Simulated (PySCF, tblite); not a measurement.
# C3H11BrO2Si2: geometry, infrared bands and NMR shifts

What infrared bands and NMR shifts should C3H11BrO2Si2 (`CCO[Si@@H](Br)CO[SiH3]`) show?

Computed with tblite 0.8.0 and PySCF 2.14.0, with density-fitted response routines of our own, on a single molecule in the gas phase. Atoms are numbered from 0 throughout.

### Step 1. Starting geometry

19 atoms, charge 0, multiplicity 1; geometry from: force field or distance geometry start.

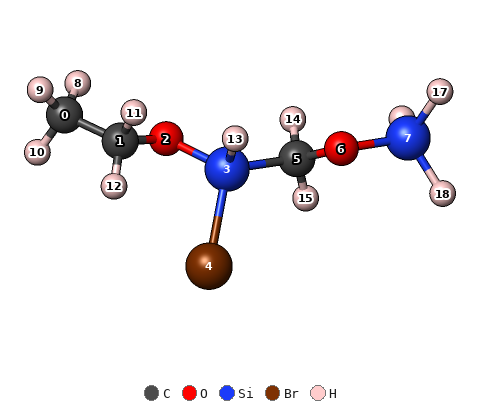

The starting geometry (carbon dark grey, oxygen red, silicon blue, bromine brown, hydrogen pink), atoms numbered; sticks join atoms by distance.

### Step 2. Geometry optimisation with GFN2-xTB

Job settings and geometry (Å):

```
{"job": {"kind": "relax", "xc": "GFN2-xTB", "basis": "xTB"}, "charge": 0, "multiplicity": 1}
C     -3.742000     0.178500    -0.194400
C     -2.469100    -0.468000     0.272400
O     -1.374000     0.145300    -0.351900
Si     0.014500    -0.647600     0.234400
Br    -0.032500    -2.828800    -0.396600
C      1.601400     0.194300    -0.235400
O      2.443000     0.057800     0.877600
Si     3.942200     0.798200     0.577000
H     -3.496400     1.217000    -0.545300
H     -4.461000     0.242200     0.646600
H     -4.141000    -0.425800    -1.055300
H     -2.376500    -0.282700     1.377700
H     -2.463000    -1.566100     0.154500
H     -0.067000    -0.643100     1.714900
H      1.423500     1.281900    -0.466500
H      2.017100    -0.283500    -1.110300
H      3.867000     1.810000    -0.463500
H      4.375600     1.439100     1.826500
H      4.928100    -0.209500     0.160400
```

On the command line:

```sh
> OMP_NUM_THREADS=1 python probes_run.py task.json out
```

This one command runs all jobs of the session in turn.

The log of the run:

```text
step      E/eV     max force
  0    -757.17157    2.789
  1    -757.44074    1.538
  2    -757.55570    1.206
  3    -757.60352    0.738
  4    -757.65917    0.524
  5    -757.68453    0.486
  6    -757.73491    0.470
  7    -757.75823    0.372
  8    -757.77777    0.304
  9    -757.79452    0.315
 10    -757.81587    0.348
 11    -757.83921    0.400
 12    -757.86616    0.524
 13    -757.89404    0.488
 14    -757.91916    0.410
 15    -757.94112    0.354
 16    -757.95722    0.241
 17    -757.96641    0.207
 18    -757.97272    0.160
 19    -757.97836    0.153
 20    -757.98470    0.183
 21    -757.99117    0.194
 22    -757.99651    0.168
 23    -758.00061    0.138
 24    -758.00467    0.157
 25    -758.00949    0.190
 26    -758.01518    0.238
 27    -758.02125    0.199
 28    -758.02681    0.165
 29    -758.03152    0.161
 30    -758.03564    0.180
 31    -758.03910    0.180
 32    -758.04178    0.125
 33    -758.04411    0.106
 34    -758.04660    0.161
 35    -758.04977    0.186
 36    -758.05356    0.166
 37    -758.05687    0.122
 38    -758.05937    0.125
 39    -758.06153    0.105
 40    -758.06416    0.100
 41    -758.06657    0.138
 42    -758.06943    0.123
 43    -758.07111    0.084
 44    -758.07232    0.074
 45    -758.07340    0.083
 46    -758.07466    0.103
 47    -758.07590    0.078
 48    -758.07694    0.068
 49    -758.07786    0.081
 50    -758.07887    0.106
 51    -758.08016    0.125
 52    -758.08144    0.093
 53    -758.08244    0.051
 54    -758.08277    0.047
 55    -758.08350    0.066
 56    -758.08415    0.077
 57    -758.08492    0.069
 58    -758.08564    0.067
 59    -758.08649    0.073
 60    -758.08744    0.077
 61    -758.08839    0.076
 62    -758.08913    0.059
 63    -758.08964    0.061
 64    -758.09001    0.045
 65    -758.09032    0.034
 66    -758.09060    0.034
 67    -758.09089    0.041
 68    -758.09122    0.048
 69    -758.09162    0.045
 70    -758.09203    0.044
 71    -758.09238    0.042
 72    -758.09269    0.047
 73    -758.09314    0.056
 74    -758.09371    0.050
 75    -758.09442    0.060
 76    -758.09516    0.070
 77    -758.09586    0.062
 78    -758.09644    0.070
 79    -758.09684    0.062
 80    -758.09713    0.046
 81    -758.09736    0.032
 82    -758.09760    0.029
 83    -758.09777    0.033
 84    -758.09801    0.036
 85    -758.09820    0.031
 86    -758.09838    0.025
 87    -758.09852    0.022
 88    -758.09861    0.020
 89    -758.09867    0.014
 90    -758.09871    0.016
 91    -758.09875    0.015
 92    -758.09882    0.025
 93    -758.09894    0.036
 94    -758.09911    0.043
 95    -758.09929    0.033
 96    -758.09945    0.030
 97    -758.09963    0.032
 98    -758.09985    0.043
 99    -758.10014    0.056
100    -758.10041    0.043
101    -758.10056    0.027
102    -758.10066    0.026
103    -758.10077    0.027
104    -758.10095    0.034
105    -758.10134    0.033
106    -758.10168    0.036
107    -758.10198    0.034
108    -758.10224    0.031
109    -758.10245    0.033
110    -758.10263    0.031
111    -758.10280    0.033
112    -758.10305    0.034
113    -758.10326    0.036
114    -758.10353    0.035
115    -758.10376    0.030
116    -758.10399    0.037
117    -758.10424    0.034
118    -758.10449    0.030
119    -758.10465    0.025
120    -758.10478    0.031
121    -758.10489    0.026
122    -758.10512    0.028
123    -758.10530    0.032
124    -758.10553    0.035
125    -758.10571    0.037
126    -758.10589    0.038
127    -758.10608    0.040
128    -758.10634    0.046
129    -758.10664    0.048
130    -758.10695    0.053
131    -758.10722    0.049
132    -758.10749    0.031
133    -758.10774    0.041
134    -758.10799    0.057
135    -758.10825    0.055
136    -758.10850    0.043
137    -758.10875    0.035
138    -758.10903    0.035
139    -758.10931    0.043
140    -758.10947    0.046
141    -758.10972    0.041
142    -758.10989    0.036
143    -758.11028    0.031
144    -758.11047    0.032
145    -758.11080    0.034
146    -758.11099    0.034
147    -758.11115    0.032
148    -758.11130    0.033
149    -758.11150    0.033
150    -758.11172    0.037
151    -758.11197    0.040
152    -758.11222    0.041
153    -758.11244    0.039
154    -758.11267    0.040
155    -758.11298    0.039
156    -758.11338    0.069
157    -758.11393    0.058
158    -758.11450    0.042
159    -758.11487    0.049
160    -758.11511    0.047
161    -758.11556    0.045
162    -758.11610    0.067
163    -758.11682    0.073
164    -758.11710    0.113
165    -758.11815    0.065
166    -758.11866    0.056
167    -758.11940    0.066
168    -758.11967    0.084
169    -758.11991    0.050
170    -758.12017    0.034
171    -758.12033    0.022
172    -758.12048    0.023
173    -758.12061    0.021
174    -758.12072    0.020
175    -758.12079    0.019
176    -758.12086    0.013
177    -758.12092    0.013
178    -758.12095    0.010
```

Step by step: (not every step is listed)

```
step  energy from step 0 (eV)  largest force (eV/Å)
   0                   0.0000                2.7894
   1                  -0.2692                1.5383
   2                  -0.3841                1.2055
   3                  -0.4320                0.7379
   4                  -0.4876                0.5239
   5                  -0.5130                0.4857
   6                  -0.5633                0.4700
   7                  -0.5867                0.3720
   8                  -0.6062                0.3039
  24                  -0.8331                0.1567
  40                  -0.8926                0.0996
  56                  -0.9126                0.0770
  72                  -0.9211                0.0468
  88                  -0.9270                0.0201
 104                  -0.9294                0.0344
 120                  -0.9332                0.0309
 136                  -0.9369                0.0427
 152                  -0.9407                0.0406
 168                  -0.9481                0.0837
 173                  -0.9490                0.0210
 174                  -0.9492                0.0197
 175                  -0.9492                0.0186
 176                  -0.9493                0.0131
 177                  -0.9493                0.0128
 178                  -0.9494                0.0095
```

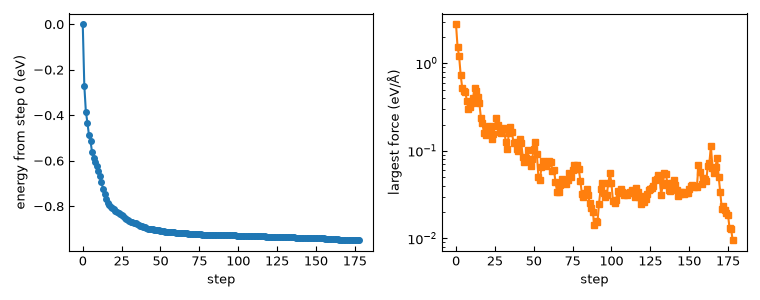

Energy and force, step by step.

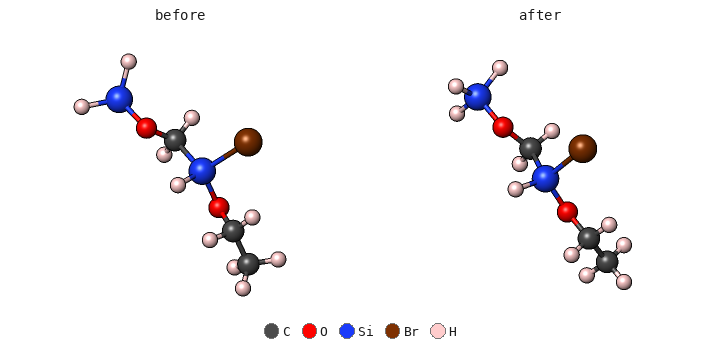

Before and after, at one scale.

Distances of close pairs at the start and the end, largest changes first:

```
   bond  before (Å)  after (Å)  change (Å)
 O2–Si3       1.703      1.607      -0.096
 O6–Si7       1.699      1.625      -0.074
Si3–Br4       2.271      2.212      -0.059
 C0–H10       1.125      1.087      -0.038
  C0–H8       1.123      1.087      -0.036
 C5–H14       1.126      1.093      -0.033
 C1–H11       1.125      1.096      -0.029
Si3–H13       1.483      1.455      -0.028
```

The next job starts from the end point, and lists it.

### Step 3. Harmonic vibrations with GFN2-xTB

Job settings and geometry (Å):

```
{"job": {"kind": "ir", "xc": "GFN2-xTB", "basis": "xTB"}, "charge": 0, "multiplicity": 1}
C     -3.621982     0.164103    -0.499739
C     -2.635076    -0.537835     0.415188
O     -1.338912    -0.047511     0.172829
Si     0.067541    -0.542364     0.772778
Br     0.190565    -2.736254     0.521182
C      1.428608     0.296513    -0.223904
O      2.569232     0.160563     0.591145
Si     4.063942     0.737857     0.321744
H     -3.611490     1.234309    -0.309771
H     -4.622080    -0.220522    -0.323374
H     -3.353325    -0.008618    -1.538346
H     -2.889946    -0.361783     1.466079
H     -2.645178    -1.619900     0.239076
H      0.214123    -0.336065     2.205687
H      1.221437     1.353144    -0.409437
H      1.610947    -0.170994    -1.196532
H      4.026258     2.200092     0.212843
H      4.703642     0.247485     1.529118
H      4.611889     0.197030    -0.923701
```

The log of the run:

```text
mode    cm-1     km/mol
  1      17.9      0.74
  2      28.6      1.20
  3      38.7      1.15
  4      56.6      1.62
  5      76.4      3.88
  6     117.4      0.47
  7     147.4      3.58
  8     173.3      0.21
  9     200.7      3.62
 10     209.1      9.25
 11     243.7     21.39
 12     257.9     26.28
 13     375.7      9.60
 14     426.7     22.55
 15     596.6     61.74
 16     622.5     75.05
 17     675.7    165.80
 18     685.2    112.89
 19     739.5    185.17
 20     772.5     58.07
 21     778.3     22.54
 22     797.7    285.61
 23     801.5    184.85
 24     823.1    374.04
 25     829.7     16.79
 26     834.7    242.31
 27    1015.5     52.53
 28    1101.1     17.14
 29    1127.1    216.66
 30    1144.0     31.05
 31    1146.6    255.59
 32    1193.9     27.91
 33    1268.3      3.84
 34    1289.1      3.05
 35    1350.1      2.16
 36    1401.7      9.38
 37    1473.9      4.74
 38    1479.8      4.15
 39    1484.1      1.63
 40    1490.1      3.93
 41    2223.8    360.68
 42    2260.3    193.60
 43    2323.5    188.43
 44    2368.3    247.27
 45    2908.4     52.40
 46    2911.7     38.56
 47    2932.2     31.11
 48    2937.8     43.42
 49    3046.3     19.79
 50    3051.6     12.14
 51    3054.5     24.28
```

Which atoms move in the most intense modes:

```
cm⁻¹  km/mol                                  atoms
 798   285.6  H14 21 %, C5 17 %, Si3 12 %, H13 11 %
 823   374.0   C5 23 %, Si3 19 %, Si7 16 %, O6 13 %
 835   242.3                     H16 44 %, H18 42 %
1127   216.7                       O6 59 %, C5 33 %
1147   255.6                       O2 46 %, C1 32 %
2224   360.7                     H16 78 %, H18 18 %
2260   193.6                     H18 79 %, H16 19 %
2368   247.3                               H17 97 %
```

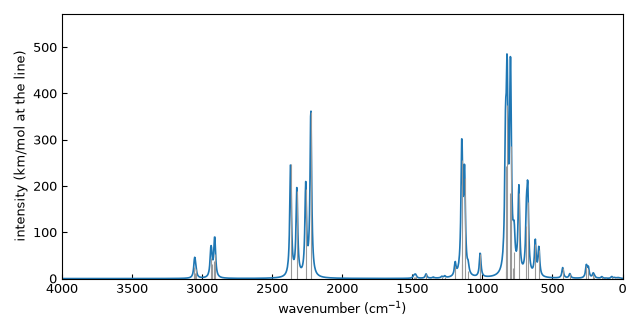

The infrared spectrum from these modes, unscaled. Lines are broadened to a width of 14 cm⁻¹ (Lorentzian).

### Step 4. NMR shieldings: PBE0/pcSseg-1

Same as in step 3 but for these lines:

```diff
@@ -1,2 +1,2 @@
-{"job": {"kind": "ir", "xc": "GFN2-xTB", "basis": "xTB"}, "charge": 0, "multiplicity": 1}
+{"job": {"kind": "nmr", "xc": "PBE0", "basis": "pcSseg-1"}, "charge": 0, "multiplicity": 1}
 C     -3.621982     0.164103    -0.499739
```

Method: GIAO PBE0/pcSseg-1 NMR shielding, non-relativistic, gas phase.

The log of the run:

```text
coarse grid: 73248 points
cycle   1  E = -3423.2922187496  dE = -3.307e-01  |g| = 1.128e+00  |ddm| = 3.921e+00
cycle   2  E = -3423.0635234962  dE =  2.287e-01  |g| = 1.474e+00  |ddm| = 1.879e+00
cycle   3  E = -3423.4390361073  dE = -3.755e-01  |g| = 2.538e-01  |ddm| = 1.414e+00
cycle   4  E = -3423.4494303589  dE = -1.039e-02  |g| = 4.870e-02  |ddm| = 1.947e-01
cycle   5  E = -3423.4498665820  dE = -4.362e-04  |g| = 1.740e-02  |ddm| = 5.167e-02
cycle   6  E = -3423.4499316268  dE = -6.504e-05  |g| = 4.256e-03  |ddm| = 1.570e-02
cycle   7  E = -3423.4499338228  dE = -2.196e-06  |g| = 1.803e-03  |ddm| = 4.039e-03
final grid: 152064 points
cycle   8  E = -3423.4499827203  dE =  7.927e-07  |g| = 2.815e-03  |ddm| = 3.377e-03
cycle   9  E = -3423.4499804198  dE =  2.301e-06  |g| = 4.605e-03  |ddm| = 5.196e-03
cycle  10  E = -3423.4499841158  dE = -3.696e-06  |g| = 1.719e-04  |ddm| = 3.250e-03
cycle  11  E = -3423.4499841227  dE = -6.946e-09  |g| = 1.408e-05  |ddm| = 1.422e-04
cycle  12  E = -3423.4499841227  dE = -1.910e-11  |g| = 5.044e-06  |ddm| = 1.730e-05
converged SCF energy = -3423.4499841227

GIAO shielding tensors (ppm)
atom      isotropic    diamagn.    paramagn.     s11        s22        s33       span
  0 C      167.253     245.805     -78.553    150.078    165.336    186.344     36.265
  1 C      124.759     240.720    -115.960     95.553    111.833    166.892     71.339
  2 O      268.294     404.306    -136.012    224.601    271.182    309.100     84.499
  3 Si     353.014     880.741    -527.727    319.895    345.483    393.662     73.767
  4 Br    2633.036    3127.337    -494.301   2426.166   2562.146   2910.798    484.632
  5 C      125.927     254.773    -128.847     99.978    106.881    170.921     70.943
  6 O      359.237     398.280     -39.043    304.716    367.350    405.646    100.929
  7 Si     378.598     880.353    -501.755    330.847    335.228    469.720    138.874
  8 H       30.174      29.022       1.152     26.196     28.428     35.898      9.702
  9 H       30.683      25.564       5.119     26.459     27.625     37.965     11.506
 10 H       30.259      29.614       0.645     26.241     29.167     35.368      9.128
 11 H       27.830      28.527      -0.697     22.618     27.666     33.205     10.588
 12 H       27.434      29.380      -1.946     20.706     29.856     31.740     11.034
 13 H       26.059      29.972      -3.913     22.738     23.510     31.928      9.190
 14 H       27.959      34.480      -6.521     23.167     28.623     32.086      8.919
 15 H       27.961      33.784      -5.823     24.325     28.134     31.423      7.098
 16 H       26.870      29.054      -2.184     23.410     25.120     32.080      8.670
 17 H       26.844      28.766      -1.922     22.832     25.283     32.416      9.584
 18 H       26.862      28.843      -1.982     23.353     25.332     31.900      8.547
```

Run time: 60 s. Hardware: 1 thread of Arm Neoverse V1, shared host; peak memory 1 GiB.

The references, computed at this level on geometries of the same kind, shield at (ppm): 1H TMS 31.72, 13C TMS 186.9, 29Si TMS 349.2, 17O H2O 336.1, 79Br HBr 2622. Their shielding less the atom's gives the shift. The references are single molecules in the gas phase, so shifts against H2O, NH3, PH3, H3PO4 or CFCl3 are not on the usual liquid scales and can be off by tens of ppm. Atoms listed in one row are averaged.

```
        atoms                                environment  σ (ppm)  δ (ppm)  δ scaled to CDCl3
           C1                        sp3 CH2 bonded to O    124.8     62.2               58.8
           C5                 sp3 CH2 bonded to O and Si    125.9     61.0               57.6
           C0                              methyl carbon    167.3     19.7               17.3
          H13   hydrogen on a silicon bonded to C, Br, O    26.06     5.66                  –
H16, H17, H18          hydrogen on a silicon bonded to O    26.86     4.86                  –
          H12         hydrogen on an sp3 CH2 bonded to O    27.43     4.28               4.14
          H11         hydrogen on an sp3 CH2 bonded to O    27.83     3.89               3.77
          H14  hydrogen on an sp3 CH2 bonded to O and Si    27.96     3.76               3.65
          H15  hydrogen on an sp3 CH2 bonded to O and Si    27.96     3.76               3.65
  H8, H9, H10                hydrogen on a methyl carbon    30.37     1.35               1.37
           O2                     oxygen bonded to C, Si    268.3     67.8                  –
           O6                     oxygen bonded to C, Si    359.2    -23.2                  –
          Si3              silicon bonded to C, Br, O, H    353.0     -3.9                  –
          Si7                   silicon bonded to O, 3 H    378.6    -29.4                  –
          Br4                       bromine bonded to Si     2633      -11                  –
```

The scaled column applies a straight-line fit of computed shieldings to shifts measured in CDCl3, with any fitted terms for Cl, Br or S neighbours (root-mean-square error 0.16 ppm for H, 1.9 ppm for C).

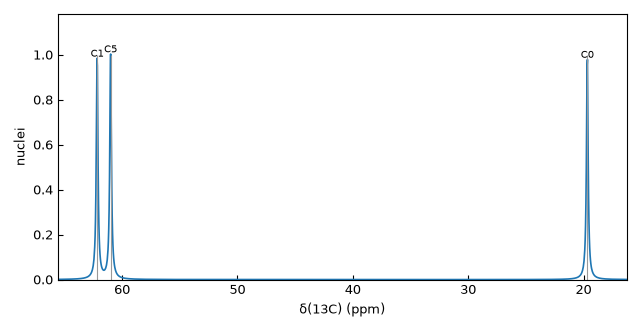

13C lines at the computed shifts, without couplings. Lines are broadened to a width of 0.17 ppm (Lorentzian).

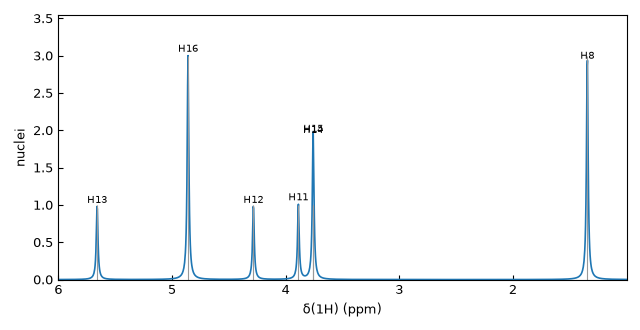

1H lines at the computed shifts, without couplings. Lines are broadened to a width of 0.02 ppm (Lorentzian).

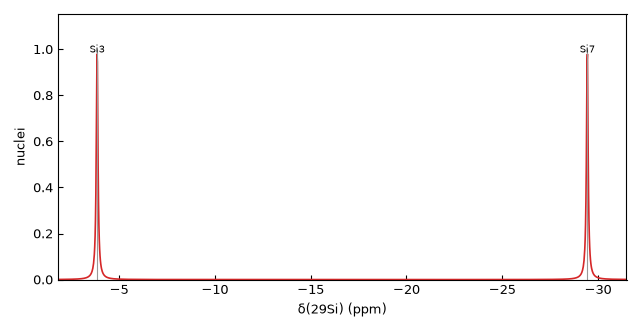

29Si lines at the computed shifts, without couplings. Lines are broadened to a width of 0.10 ppm (Lorentzian).

The run also stored atomic charges by several schemes (e):

```
atoms  Mulliken    IAO  Hirshfeld  ESP fit
   C0     -0.28  -0.42      -0.12    -0.51
   C1      0.02  -0.04       0.01     0.37
   O2     -0.63  -0.64      -0.22    -0.33
  Si3      1.04   1.11       0.40     0.20
  Br4     -0.40  -0.29      -0.12    -0.16
   C5     -0.21  -0.35      -0.08     0.08
   O6     -0.66  -0.65      -0.22    -0.40
  Si7      0.72   0.88       0.39     0.58
```

Mulliken charges:

C0 -0.28; C1 0.02; O2 -0.63; Si3 1.04; Br4 -0.40; C5 -0.21; O6 -0.66; Si7 0.72; H8 0.12; H9 0.11; H10 0.12; H11 0.11; H12 0.12; H13 -0.09; H14 0.14; H15 0.14; H16 -0.13; H17 -0.11; H18 -0.12

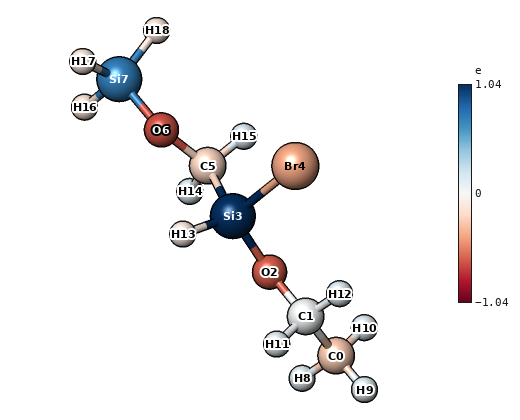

Mulliken charges, as colours on the atoms.

Mayer bond orders: C0–C1 1.07, C1–O2 0.86, O2–Si3 1.04, Si3–Br4 0.89, Si3–C5 0.89, C5–O6 0.83, O6–Si7 0.95.

### Step 5. Summary of results

```
                                                              quantity                                         value
                             strongest single infrared mode (GFN2-xTB)                          823 cm⁻¹, 374 km/mol
                                          zero-point energy (GFN2-xTB)                                 84.8 kcal/mol
                                13C shifts against TMS (PBE0/pcSseg-1)                          62.2, 61.0, 19.7 ppm
1H shifts against TMS (PBE0/pcSseg-1, means over atoms taken as alike)  5.66, 4.86, 4.28, 3.89, 3.76, 3.76, 1.35 ppm
                                17O shifts against H2O (PBE0/pcSseg-1)                               67.8, -23.2 ppm
                               29Si shifts against TMS (PBE0/pcSseg-1)                               -3.9, -29.4 ppm
                               79Br shifts against HBr (PBE0/pcSseg-1)                                       -11 ppm
```

In words: Relaxing lowered the energy by 0.949 eV in 178 steps; the close pair that moved most is O2–Si3, from 1.703 to 1.607 Å. All 51 modes are real, so the xTB geometry is a minimum. The strongest single mode, at 823 cm⁻¹, is spread over several atoms, C5, Si3, Si7, O6 among them. Unscaled tight-binding wavenumbers are off by several per cent, some by more. Its intensities can rank the bands wrongly. The most deshielded carbon is C1 (sp3 CH2 bonded to O), at 62.2 ppm: deshielded by the electronegative neighbour. At PBE0/pcSseg-1: The widest tensor belongs to Br4: span 485 ppm, with a paramagnetic part of -494 ppm. Spin-orbit coupling is left out, which matters for shieldings and couplings at and beside the heavy atoms.
